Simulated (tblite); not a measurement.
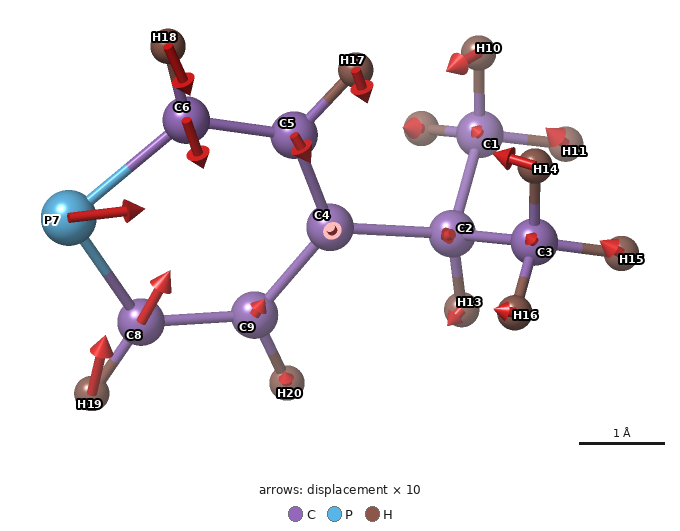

A relaxation of C8H11P. The starting structure is drawn; red arrows show the displacements, magnified 10 times. The two geometries are superimposed by the best rigid fit.

The picture is a ball-and-stick view, seen at a tilt.

The calculation used GFN2-xTB geometry optimisation, gas phase (tblite 0.8.0). 

What happened in the run?

Answer. After 28 geometry steps the energy has fallen by 8.08 kcal/mol. The atom that moves furthest after the best rigid fit is the P atom (0.096 Å). Largest moves by element: P 0.096 Å, H 0.083 Å, C 0.076 Å. Among the contacts that change: C–P 1.834 → 1.734 Å, C–C 1.423 → 1.390 Å, C–C 1.533 → 1.510 Å, C–C 1.512 → 1.531 Å. Among the angles between lasting bonds that change: C–C–H 105.9° → 108.0°.

Run time: the GFN2-xTB geometry optimisation behind this (20 atoms in its input) needed 0.18 s on one thread of Arm Neoverse V2, with a peak memory of 0.18 GiB. The host was shared with other jobs, which can slow a run.
